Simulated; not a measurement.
System: the Np³⁸⁺ ion, configuration [Kr] 4d10 4f9 (high spin). Theory: scalar-relativistic Kohn-Sham, r2SCAN, spin-polarised, spherical densities, finite nucleus (computed with the in-house radial solver).

```
Z 93
configuration [Kr] 4d10 4f9 5s0 5p0
relativity scalar-relativistic
functional r2scan,r2scan
spin polarised
nucleus finite rms 5.7436 fm
c 137.035999084
```

Wanted: the radial spin density.

The curve integrates to 5 unpaired electrons, held by 4f (+5). Its largest value, 18.3 electrons/bohr, lies near r = 0.27 bohr. Regions of the opposite sign are negligible.

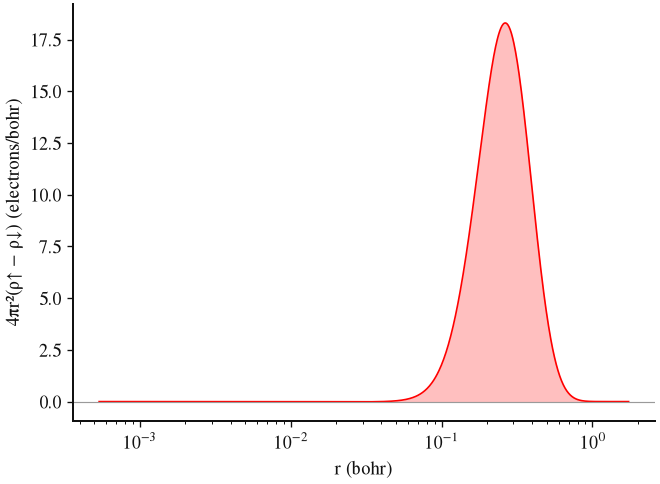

Run time: the run behind this took 0.18 s of wall time on one thread (processor not recorded).
